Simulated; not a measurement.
# Amorphous TaO₂.₄₂: distribution of bond angles

Amorphous TaO₂.₄₂ at 7.25 g/cm³. 82 atoms were held at 3200 K for 0.7 ps with the machine-learned potential MACE-MP-0b2 and cooled to 300 K within 2.7 ps, a quench that leaves the atoms little time to order. After that cell and atoms were relaxed with PBE, which took the density from 7.46 to 7.25 g/cm³.

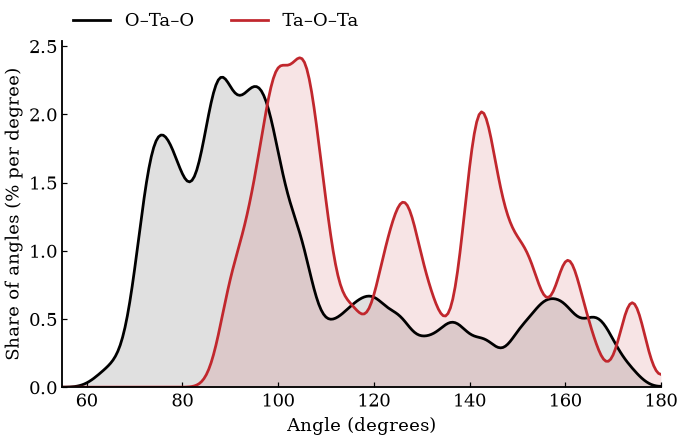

The O–Ta–O angles average 104.3° with a standard deviation of 27.8°; 13 of the 24 Ta atoms have six neighbours, 10 five and 1 seven, counted to 2.7 Å. The Ta–O–Ta angles average 124.9° with a standard deviation of 24.0°. The curves are smoothed by 2.5°.

Unless a measurement is named, the values are calculated.

Cost of the run (cell relaxation, PBE, Ta12O29, 82 atoms, k-mesh 1×1×1, cutoff 420 eV): 14 min of wall time on 4 threads of Arm Neoverse V1, shared host.
